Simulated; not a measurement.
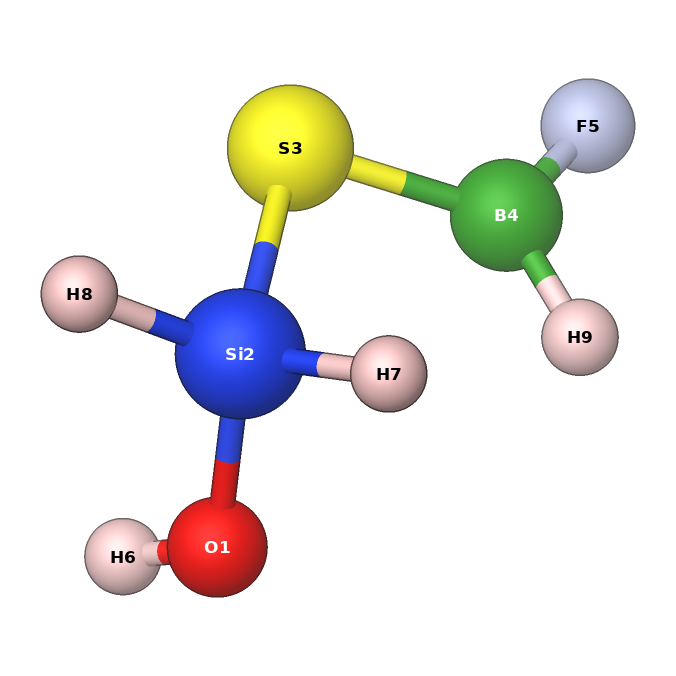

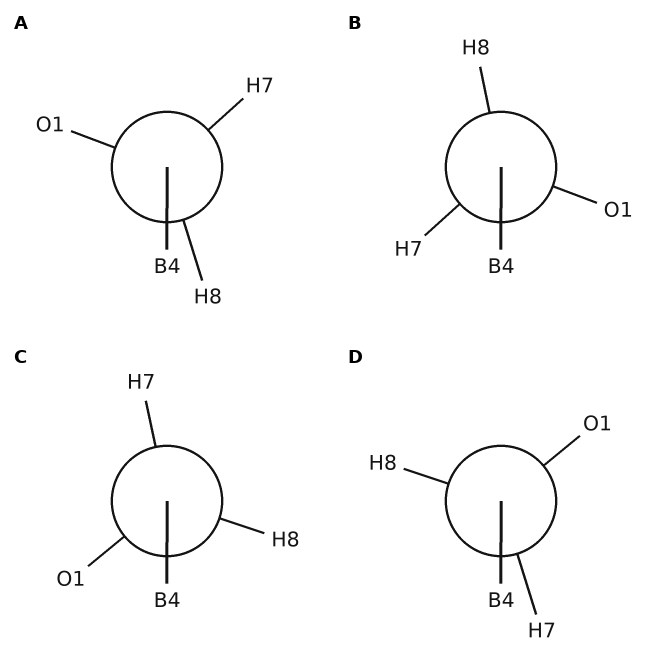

Distant atoms are faded towards the background colour. Bonds that would overlap in a projection are set slightly apart. The computed structure is the end point of a PBE-D4/def2-SVP optimisation. No frequency run is at hand to confirm it as a minimum.

**Which Newman projection shows the view along S3–Si2, with S3 in front?**

B. The torsion angle B4–S3–Si2–O1 is −70°, synclinal (gauche).

Run time: the run behind this (9 atoms in its input) took 15 s of wall time on 4 threads of Intel Xeon 6975P-C. The host was shared with other jobs. The program was a development build.
